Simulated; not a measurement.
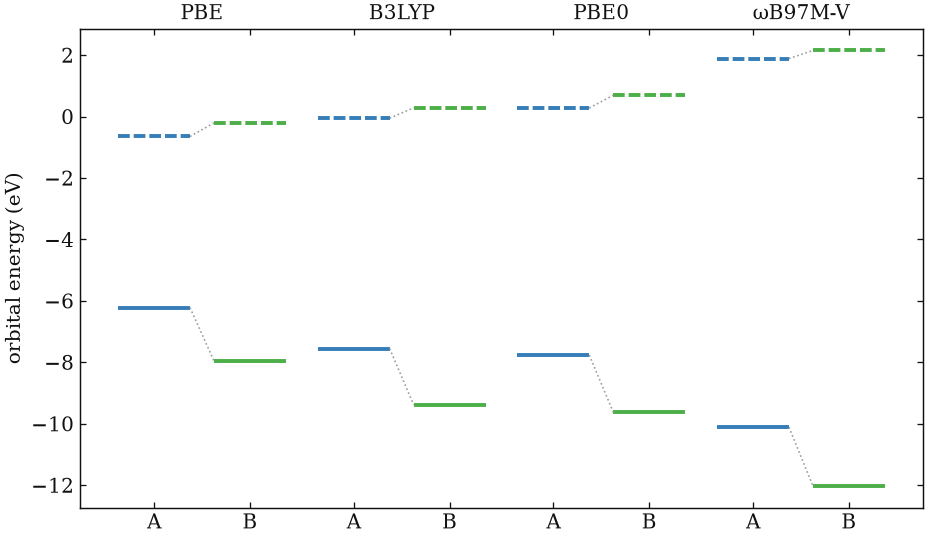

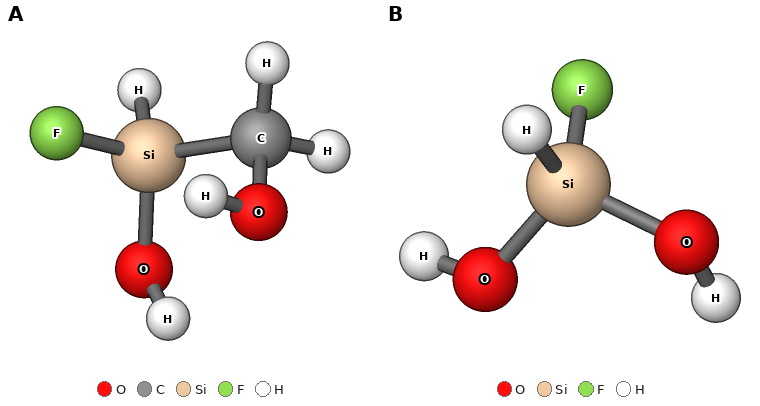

One change: A, CH₅FO₂Si (SMILES OC[Si@@H](O)F), becomes B, SiH₃O₂F (SMILES O[SiH](O)F). CH₃O (bound through C) on Si is replaced by OH. HOMO (solid) and LUMO (dashed) computed in def2-TZVPP at PBE0-D4/def2-TZVP geometries, both minima by their frequencies, gas phase. Empty levels above zero depend strongly on the basis.

**What does the change do to HOMO and LUMO?**

PBE: the HOMO falls by 1.74 eV, the LUMO rises by 0.44 eV, and the separation goes from 5.57 to 7.75 eV. B3LYP: the HOMO falls by 1.83 eV, the LUMO rises by 0.34 eV, and the separation goes from 7.50 to 9.67 eV. PBE0: the HOMO falls by 1.86 eV, the LUMO rises by 0.41 eV, and the separation goes from 8.05 to 10.32 eV. ωB97M-V: the HOMO falls by 1.91 eV, the LUMO rises by 0.26 eV, and the separation goes from 12.00 to 14.18 eV.

**Do the functionals agree on the effect?**

They agree on the direction for both levels; the HOMO shift lies between −1.91 and −1.74 eV and the LUMO shift between 0.26 and 0.44 eV, while the separations themselves differ by up to 6.4 eV between functionals.

Known limits of this run: one conformer of each flexible molecule.
